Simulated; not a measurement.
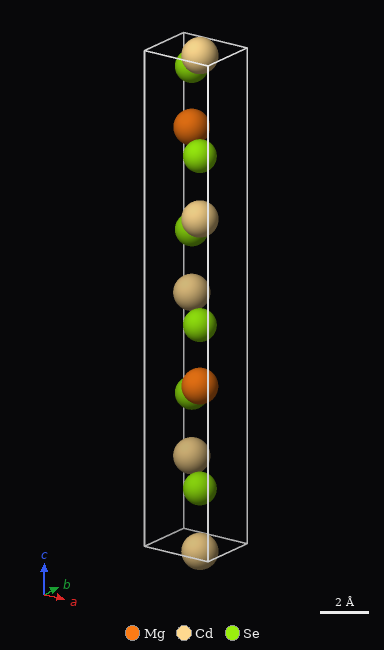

Spheres-only drawing of the structure, looking slightly off an axis. The frame is the conventional unit cell; atoms at its boundary are shown with their periodic copies.

MgCd2Se3, space group P6_3mc (No. 186), a = 4.342 Å, b = 4.342 Å, c = 21.169 Å, α = 90.00°, β = 90.00°, γ = 120.00°. It derives from a structure type filled with these elements by a generator (whether the compound takes this form wasn't checked). Earlier steps of the study, as a rule a relaxation of our own, may have changed the cell and positions, so they can lie some per cent off the listed ones. The program was used for an electronic-structure calculation on it.

This one geometry was computed with an electronic-structure code (DFT, plane waves, PAW) at three levels of theory: PBE, r2SCAN and PBEsol.

> Which level gives the highest pressure at this volume, and what does that say about its equilibrium volume?

Highest: PBE (0.0 GPa), which points to the largest equilibrium volume. Lowest, with the smallest volume: PBEsol (-2.2 GPa). Levels within 0.5 GPa of each other can't be told apart.

> How does the band gap change with the level of theory?

PBEsol: a gap of 0.89 eV, direct; PBE: a gap of 1.01 eV, direct; r2SCAN: a gap of 1.52 eV, direct.

> Collect the results in a table.

| level | cutoff (eV) | k-mesh of the run's cell | gap (eV) | pressure (GPa) |
| --- | --- | --- | --- | --- |
| PBE | 420 | 6×6×2 | 1.01 | 0.0 |
| r2SCAN | 500 | 6×6×2 | 1.52 | -1.3 |
| PBEsol | 420 | 6×6×2 | 0.89 | -2.2 |

Gaps are taken on the k-mesh, the band path or extra points of each run.

Wall-clock times with 12 atoms in the input: PBEsol single point, 34 s; PBE single point, 36 s; r2SCAN single point, 49 s. They ran on 4 threads of AMD EPYC 9R45 (Zen 5). Launch command: `dft run input.yaml --threads 4 --pin off --max-ram 8192MiB --backend cpu --events-out ev --progress --plain --runs-dir out`. Each time covers all that its run computed. The hosts were shared, and the program was a development build.
